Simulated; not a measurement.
# Bands of honeycomb CdS monolayer along high-symmetry lines in an electric field

Honeycomb CdS monolayer, a = 4.231 Å in the plane. Calculated with the PBE functional (a plane-wave cutoff of 420 eV and 12 × 12 × 1 k-points). The field stands at right angles to the layer. Each panel has its zero at its own valence-band top.

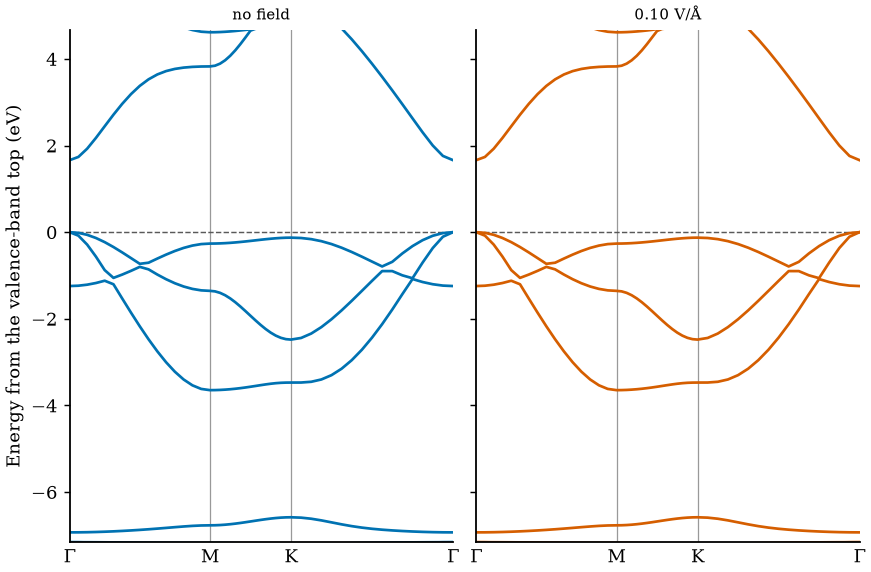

```
   field  gap on the path (eV)  smallest vertical gap (eV)  valence top  conduction bottom
no field                  1.66                        1.66            Γ                  Γ
0.10 V/Å                  1.66                        1.66            Γ                  Γ
```

The gap on this path changes by less than 0.01 eV. Gaps from PBE tend to fall short of measured ones, often by a third or more. Spin–orbit coupling isn't included.

Run times and hardware (PBE-D3(BJ), CdS, 2 atoms, k-mesh 12×12×1, cutoff 420 eV), all on 2 threads of Arm Neoverse V2, shared host:

| run | wall time |
| --- | --- |
| SCF, bands and DOS | 8.2 s |
| SCF and bands | 8.3 s |
